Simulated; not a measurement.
**Molecular dynamics of SnH4F (part 1 of 5)**

SnH4F, multiplicity 2, computed with UKS PBE0-D4/def2-SVP.

It belongs to a series of runs on one base structure; here: dynamics from the highest image of the converged band.

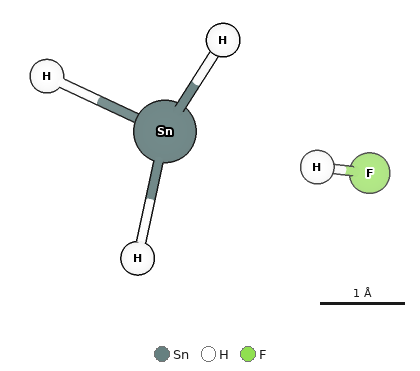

Fig. 1: The starting structure (ball-and-stick view, seen at a tilt). Sticks mark near contacts. Bond lengths as drawn: F–H 0.93 Å and H–Sn 1.72 Å.

Key numbers

```json
{"quantity": "outcome", "value": "finished"}
{"quantity": "mean temperature over the second half", "value": "105 K"}
{"quantity": "trajectory", "value": "200 steps, 100 fs"}
{"quantity": "ensemble", "value": "nve"}
{"quantity": "temperature in the input", "value": "100.0 K"}
{"quantity": "time step", "value": "0.5 fs"}
{"quantity": "potential energy (last step)", "value": "−8606.8451 eV"}
{"quantity": "mean-field energy (last step)", "value": "−8606.7940 eV"}
{"quantity": "⟨S²⟩ (last step)", "value": "0.751"}
{"quantity": "largest force (length of the vector) (last step)", "value": "0.459 eV/Å"}
{"quantity": "hardware", "value": "2 threads of Arm Neoverse N1, 24 GiB of memory available, shared host"}
{"quantity": "wall time", "value": "7.9 min (CPU time 15 min)"}
{"quantity": "peak memory", "value": "0.15 GiB"}
```

Remarks

So short a trajectory is not equilibrated.

Input file
```yaml
crystal:
  periodic: [false, false, false]
  atoms:
    - { symbol: Sn, position_ang: [0.014453, 0.008597, -0.219163] }
    - { symbol: H, position_ang: [-0.041901, -0.05656, 2.487353] }
    - { symbol: H, position_ang: [1.652859, 0.083983, -0.722633] }
    - { symbol: H, position_ang: [-0.853208, 1.401288, -0.719859] }
    - { symbol: H, position_ang: [-0.740649, -1.427075, -0.778315] }
    - { symbol: F, position_ang: [-0.029754, -0.010234, 3.41442] }
magnetization:
  spin_polarized: true
  initial_magnetization: 1
basis:
  gaussian: { orbitals: def2-SVP }
hamiltonian:
  xc: pbe0
  dispersion: d4
md:
  timestep: 0.5
  n_steps: 200
  ensemble: nve
  temperature: 100.0
  initial_velocities: maxwell_boltzmann
  seed: 7697
```

Launch command:
```bash
dft run input.yaml --threads 2 --pin off --max-ram 3072MiB --backend cpu --events-out ev --progress --plain --runs-dir out
```

The program's output
```
Engine: dft, aarch64-unknown-linux-gnu
Functional definition: PBE0
  parameter a = 0.25
  parameter kappa = 0.804
  parameter beta = 0.06672455060314922
  exchange = (1 - a)*pbe_x(kappa = kappa, mu = beta*pi^2/3) + a*exact_x
  correlation = pbe_c(beta = beta)
730 factors; integrals over basis functions are off by at most 3.5e-4 eV
mean field evaluation 1: about -8605.2505 eV, gradient 2.1e1 eV
mean field evaluation 2: about -8604.6935 eV, gradient 2.7e1 eV
mean field evaluation 4: about -8606.7587 eV, gradient 3.8e-1 eV
mean field evaluation 8: about -8606.7677 eV, gradient 7.9e-3 eV
mean field -8606.76769228 eV, -316.2928788146 hartree, gradient 1.8e-5 eV, S^2 0.751219; 0 other end points of the search recorded, 0 dependent functions left out
the calculation of the forces begins
reference -8606.76772034 eV, -316.2928798459 hartree; 18, 17 occupied and 42, 43 virtual orbitals, 730 factors
md step     0: t =     0.00 fs  T =   100.0 K  F+E_penalty+E_count = -8606.81863134 eV  E_kin = 0.051704 eV  conserved = -8606.76692734 eV  (25 SCF iters)
these checks for a lower state are left out or cut short: starts, cluster_reference, orbital_swaps, neighbouring_geometries, increment
730 factors; integrals over basis functions are off by at most 3.4e-4 eV
mean field evaluation 16: about -8606.7586 eV, gradient 3.8e-1 eV
mean field -8606.76718549 eV, -316.2928601904 hartree, gradient 1.0e-5 eV, S^2 0.751217; 0 other end points of the search recorded, 0 dependent functions left out
the calculation of the forces begins
reference -8606.76721354 eV, -316.2928612212 hartree; 18, 17 occupied and 42, 43 virtual orbitals, 730 factors
md step     1: t =     0.50 fs  T =    99.0 K  F+E_penalty+E_count = -8606.81813179 eV  E_kin = 0.051210 eV  conserved = -8606.76692155 eV  (26 SCF iters)
[... from here on the SCF iterations and repeated set-up lines of each step are left out, up to the last step ...]
md step     2: t =     1.00 fs  T =    96.0 K  F+E_penalty+E_count = -8606.81655598 eV  E_kin = 0.049656 eV  conserved = -8606.76690041 eV  (25 SCF iters)
md step     3: t =     1.50 fs  T =    91.6 K  F+E_penalty+E_count = -8606.81423140 eV  E_kin = 0.047360 eV  conserved = -8606.76687147 eV  (25 SCF iters)
md step     4: t =     2.00 fs  T =    86.6 K  F+E_penalty+E_count = -8606.81160647 eV  E_kin = 0.044761 eV  conserved = -8606.76684533 eV  (25 SCF iters)
md step     5: t =     2.50 fs  T =    81.7 K  F+E_penalty+E_count = -8606.80908920 eV  E_kin = 0.042259 eV  conserved = -8606.76682980 eV  (25 SCF iters)
md step     6: t =     3.00 fs  T =    77.6 K  F+E_penalty+E_count = -8606.80692718 eV  E_kin = 0.040101 eV  conserved = -8606.76682616 eV  (25 SCF iters)
md step     7: t =     3.50 fs  T =    74.2 K  F+E_penalty+E_count = -8606.80518696 eV  E_kin = 0.038357 eV  conserved = -8606.76682953 eV  (26 SCF iters)
md step     8: t =     4.00 fs  T =    71.5 K  F+E_penalty+E_count = -8606.80382682 eV  E_kin = 0.036994 eV  conserved = -8606.76683298 eV  (24 SCF iters)
md step     9: t =     4.50 fs  T =    69.6 K  F+E_penalty+E_count = -8606.80280121 eV  E_kin = 0.035969 eV  conserved = -8606.76683244 eV  (25 SCF iters)
md step    10: t =     5.00 fs  T =    68.3 K  F+E_penalty+E_count = -8606.80212460 eV  E_kin = 0.035296 eV  conserved = -8606.76682859 eV  (25 SCF iters)
md step    11: t =     5.50 fs  T =    67.8 K  F+E_penalty+E_count = -8606.80186070 eV  E_kin = 0.035035 eV  conserved = -8606.76682599 eV  (26 SCF iters)
md step    12: t =     6.00 fs  T =    68.1 K  F+E_penalty+E_count = -8606.80205143 eV  E_kin = 0.035221 eV  conserved = -8606.76683001 eV  (25 SCF iters)
md step    13: t =     6.50 fs  T =    69.2 K  F+E_penalty+E_count = -8606.80263292 eV  E_kin = 0.035789 eV  conserved = -8606.76684358 eV  (25 SCF iters)
md step    14: t =     7.00 fs  T =    70.6 K  F+E_penalty+E_count = -8606.80338907 eV  E_kin = 0.036524 eV  conserved = -8606.76686529 eV  (25 SCF iters)
md step    15: t =     7.50 fs  T =    71.7 K  F+E_penalty+E_count = -8606.80397371 eV  E_kin = 0.037084 eV  conserved = -8606.76688933 eV  (25 SCF iters)
md step    16: t =     8.00 fs  T =    71.7 K  F+E_penalty+E_count = -8606.80400271 eV  E_kin = 0.037095 eV  conserved = -8606.76690732 eV  (26 SCF iters)
md step    17: t =     8.50 fs  T =    70.2 K  F+E_penalty+E_count = -8606.80318602 eV  E_kin = 0.036274 eV  conserved = -8606.76691167 eV  (26 SCF iters)
md step    18: t =     9.00 fs  T =    66.8 K  F+E_penalty+E_count = -8606.80144600 eV  E_kin = 0.034546 eV  conserved = -8606.76689950 eV  (26 SCF iters)
md step    19: t =     9.50 fs  T =    62.1 K  F+E_penalty+E_count = -8606.79896314 eV  E_kin = 0.032089 eV  conserved = -8606.76687453 eV  (27 SCF iters)
md step    20: t =    10.00 fs  T =    56.6 K  F+E_penalty+E_count = -8606.79611700 eV  E_kin = 0.029271 eV  conserved = -8606.76684628 eV  (25 SCF iters)
md step    21: t =    10.50 fs  T =    51.3 K  F+E_penalty+E_count = -8606.79334074 eV  E_kin = 0.026516 eV  conserved = -8606.76682516 eV  (26 SCF iters)
md step    22: t =    11.00 fs  T =    46.7 K  F+E_penalty+E_count = -8606.79096217 eV  E_kin = 0.024145 eV  conserved = -8606.76681684 eV  (26 SCF iters)
md step    23: t =    11.50 fs  T =    43.1 K  F+E_penalty+E_count = -8606.78911686 eV  E_kin = 0.022297 eV  conserved = -8606.76681939 eV  (25 SCF iters)
md step    24: t =    12.00 fs  T =    40.5 K  F+E_penalty+E_count = -8606.78777610 eV  E_kin = 0.020951 eV  conserved = -8606.76682532 eV  (26 SCF iters)
md step    25: t =    12.50 fs  T =    38.7 K  F+E_penalty+E_count = -8606.78685921 eV  E_kin = 0.020032 eV  conserved = -8606.76682689 eV  (26 SCF iters)
md step    26: t =    13.00 fs  T =    37.8 K  F+E_penalty+E_count = -8606.78635018 eV  E_kin = 0.019529 eV  conserved = -8606.76682114 eV  (25 SCF iters)
md step    27: t =    13.50 fs  T =    37.8 K  F+E_penalty+E_count = -8606.78634456 eV  E_kin = 0.019534 eV  conserved = -8606.76681095 eV  (26 SCF iters)
md step    28: t =    14.00 fs  T =    39.1 K  F+E_penalty+E_count = -8606.78700440 eV  E_kin = 0.020201 eV  conserved = -8606.76680326 eV  (25 SCF iters)
md step    29: t =    14.50 fs  T =    41.9 K  F+E_penalty+E_count = -8606.78845116 eV  E_kin = 0.021646 eV  conserved = -8606.76680493 eV  (25 SCF iters)
md step    30: t =    15.00 fs  T =    46.1 K  F+E_penalty+E_count = -8606.79065747 eV  E_kin = 0.023838 eV  conserved = -8606.76681948 eV  (25 SCF iters)
md step    31: t =    15.50 fs  T =    51.3 K  F+E_penalty+E_count = -8606.79339307 eV  E_kin = 0.026548 eV  conserved = -8606.76684499 eV  (26 SCF iters)
md step    32: t =    16.00 fs  T =    56.8 K  F+E_penalty+E_count = -8606.79625550 eV  E_kin = 0.029381 eV  conserved = -8606.76687451 eV  (26 SCF iters)
md step    33: t =    16.50 fs  T =    61.7 K  F+E_penalty+E_count = -8606.79878001 eV  E_kin = 0.031881 eV  conserved = -8606.76689856 eV  (25 SCF iters)
md step    34: t =    17.00 fs  T =    65.1 K  F+E_penalty+E_count = -8606.80058806 eV  E_kin = 0.033679 eV  conserved = -8606.76690914 eV  (25 SCF iters)
md step    35: t =    17.50 fs  T =    66.9 K  F+E_penalty+E_count = -8606.80151163 eV  E_kin = 0.034608 eV  conserved = -8606.76690372 eV  (26 SCF iters)
md step    36: t =    18.00 fs  T =    67.2 K  F+E_penalty+E_count = -8606.80163291 eV  E_kin = 0.034746 eV  conserved = -8606.76688651 eV  (26 SCF iters)
md step    37: t =    18.50 fs  T =    66.4 K  F+E_penalty+E_count = -8606.80121742 eV  E_kin = 0.034351 eV  conserved = -8606.76686667 eV  (25 SCF iters)
md step    38: t =    19.00 fs  T =    65.2 K  F+E_penalty+E_count = -8606.80057461 eV  E_kin = 0.033722 eV  conserved = -8606.76685274 eV  (25 SCF iters)
md step    39: t =    19.50 fs  T =    64.0 K  F+E_penalty+E_count = -8606.79992756 eV  E_kin = 0.033080 eV  conserved = -8606.76684770 eV  (26 SCF iters)
md step    40: t =    20.00 fs  T =    62.9 K  F+E_penalty+E_count = -8606.79936639 eV  E_kin = 0.032519 eV  conserved = -8606.76684788 eV  (25 SCF iters)
md step    41: t =    20.50 fs  T =    62.0 K  F+E_penalty+E_count = -8606.79890234 eV  E_kin = 0.032056 eV  conserved = -8606.76684644 eV  (28 SCF iters)
md step    42: t =    21.00 fs  T =    61.4 K  F+E_penalty+E_count = -8606.79857046 eV  E_kin = 0.031732 eV  conserved = -8606.76683861 eV  (26 SCF iters)
md step    43: t =    21.50 fs  T =    61.3 K  F+E_penalty+E_count = -8606.79850103 eV  E_kin = 0.031676 eV  conserved = -8606.76682532 eV  (25 SCF iters)
md step    44: t =    22.00 fs  T =    62.1 K  F+E_penalty+E_count = -8606.79890699 eV  E_kin = 0.032095 eV  conserved = -8606.76681237 eV  (25 SCF iters)
md step    45: t =    22.50 fs  T =    64.2 K  F+E_penalty+E_count = -8606.79999326 eV  E_kin = 0.033186 eV  conserved = -8606.76680746 eV  (24 SCF iters)
md step    46: t =    23.00 fs  T =    67.7 K  F+E_penalty+E_count = -8606.80183672 eV  E_kin = 0.035021 eV  conserved = -8606.76681610 eV  (25 SCF iters)
md step    47: t =    23.50 fs  T =    72.5 K  F+E_penalty+E_count = -8606.80429992 eV  E_kin = 0.037461 eV  conserved = -8606.76683874 eV  (24 SCF iters)
md step    48: t =    24.00 fs  T =    77.7 K  F+E_penalty+E_count = -8606.80702366 eV  E_kin = 0.040154 eV  conserved = -8606.76687008 eV  (25 SCF iters)
md step    49: t =    24.50 fs  T =    82.4 K  F+E_penalty+E_count = -8606.80951053 eV  E_kin = 0.042610 eV  conserved = -8606.76690065 eV  (25 SCF iters)
md step    50: t =    25.00 fs  T =    85.8 K  F+E_penalty+E_count = -8606.81127355 eV  E_kin = 0.044353 eV  conserved = -8606.76692040 eV  (25 SCF iters)
md step    51: t =    25.50 fs  T =    87.2 K  F+E_penalty+E_count = -8606.81199341 eV  E_kin = 0.045070 eV  conserved = -8606.76692318 eV  (25 SCF iters)
md step    52: t =    26.00 fs  T =    86.5 K  F+E_penalty+E_count = -8606.81161529 eV  E_kin = 0.044706 eV  conserved = -8606.76690966 eV  (25 SCF iters)
md step    53: t =    26.50 fs  T =    84.0 K  F+E_penalty+E_count = -8606.81033680 eV  E_kin = 0.043449 eV  conserved = -8606.76688771 eV  (25 SCF iters)
md step    54: t =    27.00 fs  T =    80.5 K  F+E_penalty+E_count = -8606.80848874 eV  E_kin = 0.041621 eV  conserved = -8606.76686795 eV  (25 SCF iters)
md step    55: t =    27.50 fs  T =    76.4 K  F+E_penalty+E_count = -8606.80637374 eV  E_kin = 0.039516 eV  conserved = -8606.76685762 eV  (25 SCF iters)
md step    56: t =    28.00 fs  T =    72.1 K  F+E_penalty+E_count = -8606.80415578 eV  E_kin = 0.037299 eV  conserved = -8606.76685657 eV  (25 SCF iters)
md step    57: t =    28.50 fs  T =    67.7 K  F+E_penalty+E_count = -8606.80186150 eV  E_kin = 0.035003 eV  conserved = -8606.76685816 eV  (24 SCF iters)
md step    58: t =    29.00 fs  T =    63.1 K  F+E_penalty+E_count = -8606.79947916 eV  E_kin = 0.032625 eV  conserved = -8606.76685446 eV  (25 SCF iters)
md step    59: t =    29.50 fs  T =    58.5 K  F+E_penalty+E_count = -8606.79707836 eV  E_kin = 0.030237 eV  conserved = -8606.76684161 eV  (24 SCF iters)
md step    60: t =    30.00 fs  T =    54.2 K  F+E_penalty+E_count = -8606.79486755 eV  E_kin = 0.028045 eV  conserved = -8606.76682244 eV  (25 SCF iters)
md step    61: t =    30.50 fs  T =    51.0 K  F+E_penalty+E_count = -8606.79315177 eV  E_kin = 0.026347 eV  conserved = -8606.76680439 eV  (25 SCF iters)
md step    62: t =    31.00 fs  T =    49.2 K  F+E_penalty+E_count = -8606.79221592 eV  E_kin = 0.025420 eV  conserved = -8606.76679584 eV  (24 SCF iters)
md step    63: t =    31.50 fs  T =    49.1 K  F+E_penalty+E_count = -8606.79219383 eV  E_kin = 0.025392 eV  conserved = -8606.76680198 eV  (24 SCF iters)
md step    64: t =    32.00 fs  T =    50.6 K  F+E_penalty+E_count = -8606.79298722 eV  E_kin = 0.026165 eV  conserved = -8606.76682235 eV  (27 SCF iters)
md step    65: t =    32.50 fs  T =    53.0 K  F+E_penalty+E_count = -8606.79427346 eV  E_kin = 0.027423 eV  conserved = -8606.76685078 eV  (25 SCF iters)
md step    66: t =    33.00 fs  T =    55.6 K  F+E_penalty+E_count = -8606.79560354 eV  E_kin = 0.028726 eV  conserved = -8606.76687769 eV  (25 SCF iters)
md step    67: t =    33.50 fs  T =    57.4 K  F+E_penalty+E_count = -8606.79655253 eV  E_kin = 0.029658 eV  conserved = -8606.76689426 eV  (25 SCF iters)
md step    68: t =    34.00 fs  T =    57.9 K  F+E_penalty+E_count = -8606.79685765 eV  E_kin = 0.029961 eV  conserved = -8606.76689648 eV  (25 SCF iters)
md step    69: t =    34.50 fs  T =    57.2 K  F+E_penalty+E_count = -8606.79647889 eV  E_kin = 0.029591 eV  conserved = -8606.76688754 eV  (26 SCF iters)
md step    70: t =    35.00 fs  T =    55.5 K  F+E_penalty+E_count = -8606.79555070 eV  E_kin = 0.028675 eV  conserved = -8606.76687566 eV  (25 SCF iters)
md step    71: t =    35.50 fs  T =    53.0 K  F+E_penalty+E_count = -8606.79425697 eV  E_kin = 0.027388 eV  conserved = -8606.76686876 eV  (25 SCF iters)
md step    72: t =    36.00 fs  T =    50.0 K  F+E_penalty+E_count = -8606.79271104 eV  E_kin = 0.025842 eV  conserved = -8606.76686896 eV  (25 SCF iters)
md step    73: t =    36.50 fs  T =    46.5 K  F+E_penalty+E_count = -8606.79092221 eV  E_kin = 0.024051 eV  conserved = -8606.76687142 eV  (25 SCF iters)
md step    74: t =    37.00 fs  T =    42.6 K  F+E_penalty+E_count = -8606.78886829 eV  E_kin = 0.022000 eV  conserved = -8606.76686797 eV  (26 SCF iters)
md step    75: t =    37.50 fs  T =    38.2 K  F+E_penalty+E_count = -8606.78661806 eV  E_kin = 0.019765 eV  conserved = -8606.76685312 eV  (24 SCF iters)
md step    76: t =    38.00 fs  T =    34.0 K  F+E_penalty+E_count = -8606.78441320 eV  E_kin = 0.017585 eV  conserved = -8606.76682831 eV  (24 SCF iters)
md step    77: t =    38.50 fs  T =    30.6 K  F+E_penalty+E_count = -8606.78264771 eV  E_kin = 0.015847 eV  conserved = -8606.76680117 eV  (24 SCF iters)
md step    78: t =    39.00 fs  T =    28.9 K  F+E_penalty+E_count = -8606.78174921 eV  E_kin = 0.014967 eV  conserved = -8606.76678204 eV  (25 SCF iters)
md step    79: t =    39.50 fs  T =    29.5 K  F+E_penalty+E_count = -8606.78201838 eV  E_kin = 0.015239 eV  conserved = -8606.76677902 eV  (24 SCF iters)
md step    80: t =    40.00 fs  T =    32.3 K  F+E_penalty+E_count = -8606.78350197 eV  E_kin = 0.016708 eV  conserved = -8606.76679444 eV  (24 SCF iters)
md step    81: t =    40.50 fs  T =    37.0 K  F+E_penalty+E_count = -8606.78595643 eV  E_kin = 0.019133 eV  conserved = -8606.76682365 eV  (24 SCF iters)
md step    82: t =    41.00 fs  T =    42.7 K  F+E_penalty+E_count = -8606.78892084 eV  E_kin = 0.022064 eV  conserved = -8606.76685671 eV  (24 SCF iters)
md step    83: t =    41.50 fs  T =    48.3 K  F+E_penalty+E_count = -8606.79187250 eV  E_kin = 0.024990 eV  conserved = -8606.76688238 eV  (24 SCF iters)
md step    84: t =    42.00 fs  T =    53.2 K  F+E_penalty+E_count = -8606.79440163 eV  E_kin = 0.027508 eV  conserved = -8606.76689332 eV  (25 SCF iters)
md step    85: t =    42.50 fs  T =    56.9 K  F+E_penalty+E_count = -8606.79632610 eV  E_kin = 0.029437 eV  conserved = -8606.76688937 eV  (25 SCF iters)
md step    86: t =    43.00 fs  T =    59.6 K  F+E_penalty+E_count = -8606.79769198 eV  E_kin = 0.030814 eV  conserved = -8606.76687792 eV  (26 SCF iters)
md step    87: t =    43.50 fs  T =    61.5 K  F+E_penalty+E_count = -8606.79866229 eV  E_kin = 0.031793 eV  conserved = -8606.76686891 eV  (25 SCF iters)
md step    88: t =    44.00 fs  T =    62.9 K  F+E_penalty+E_count = -8606.79936672 eV  E_kin = 0.032498 eV  conserved = -8606.76686836 eV  (25 SCF iters)
md step    89: t =    44.50 fs  T =    63.7 K  F+E_penalty+E_count = -8606.79981083 eV  E_kin = 0.032936 eV  conserved = -8606.76687447 eV  (25 SCF iters)
md step    90: t =    45.00 fs  T =    63.9 K  F+E_penalty+E_count = -8606.79990311 eV  E_kin = 0.033024 eV  conserved = -8606.76687933 eV  (26 SCF iters)
md step    91: t =    45.50 fs  T =    63.2 K  F+E_penalty+E_count = -8606.79957464 eV  E_kin = 0.032700 eV  conserved = -8606.76687475 eV  (25 SCF iters)
md step    92: t =    46.00 fs  T =    62.0 K  F+E_penalty+E_count = -8606.79890326 eV  E_kin = 0.032045 eV  conserved = -8606.76685781 eV  (26 SCF iters)
md step    93: t =    46.50 fs  T =    60.6 K  F+E_penalty+E_count = -8606.79815712 eV  E_kin = 0.031324 eV  conserved = -8606.76683302 eV  (25 SCF iters)
md step    94: t =    47.00 fs  T =    59.8 K  F+E_penalty+E_count = -8606.79772693 eV  E_kin = 0.030918 eV  conserved = -8606.76680942 eV  (25 SCF iters)
md step    95: t =    47.50 fs  T =    60.3 K  F+E_penalty+E_count = -8606.79798420 eV  E_kin = 0.031188 eV  conserved = -8606.76679633 eV  (25 SCF iters)
md step    96: t =    48.00 fs  T =    62.5 K  F+E_penalty+E_count = -8606.79913530 eV  E_kin = 0.032336 eV  conserved = -8606.76679899 eV  (25 SCF iters)
md step    97: t =    48.50 fs  T =    66.4 K  F+E_penalty+E_count = -8606.80113924 eV  E_kin = 0.034323 eV  conserved = -8606.76681627 eV  (24 SCF iters)
md step    98: t =    49.00 fs  T =    71.3 K  F+E_penalty+E_count = -8606.80372526 eV  E_kin = 0.036884 eV  conserved = -8606.76684120 eV  (25 SCF iters)
md step    99: t =    49.50 fs  T =    76.7 K  F+E_penalty+E_count = -8606.80650242 eV  E_kin = 0.039638 eV  conserved = -8606.76686410 eV  (25 SCF iters)
md step   100: t =    50.00 fs  T =    81.7 K  F+E_penalty+E_count = -8606.80911143 eV  E_kin = 0.042234 eV  conserved = -8606.76687702 eV  (24 SCF iters)
md step   101: t =    50.50 fs  T =    86.0 K  F+E_penalty+E_count = -8606.81134591 eV  E_kin = 0.044468 eV  conserved = -8606.76687838 eV  (24 SCF iters)
md step   102: t =    51.00 fs  T =    89.6 K  F+E_penalty+E_count = -8606.81317752 eV  E_kin = 0.046304 eV  conserved = -8606.76687370 eV  (25 SCF iters)
md step   103: t =    51.50 fs  T =    92.4 K  F+E_penalty+E_count = -8606.81467170 eV  E_kin = 0.047800 eV  conserved = -8606.76687212 eV  (26 SCF iters)
md step   104: t =    52.00 fs  T =    94.7 K  F+E_penalty+E_count = -8606.81584949 eV  E_kin = 0.048970 eV  conserved = -8606.76687987 eV  (25 SCF iters)
md step   105: t =    52.50 fs  T =    96.1 K  F+E_penalty+E_count = -8606.81659387 eV  E_kin = 0.049699 eV  conserved = -8606.76689536 eV  (25 SCF iters)
md step   106: t =    53.00 fs  T =    96.2 K  F+E_penalty+E_count = -8606.81667412 eV  E_kin = 0.049764 eV  conserved = -8606.76690972 eV  (25 SCF iters)
md step   107: t =    53.50 fs  T =    94.7 K  F+E_penalty+E_count = -8606.81588042 eV  E_kin = 0.048968 eV  conserved = -8606.76691247 eV  (26 SCF iters)
md step   108: t =    54.00 fs  T =    91.5 K  F+E_penalty+E_count = -8606.81418301 eV  E_kin = 0.047285 eV  conserved = -8606.76689816 eV  (26 SCF iters)
md step   109: t =    54.50 fs  T =    86.9 K  F+E_penalty+E_count = -8606.81181495 eV  E_kin = 0.044945 eV  conserved = -8606.76686960 eV  (24 SCF iters)
```
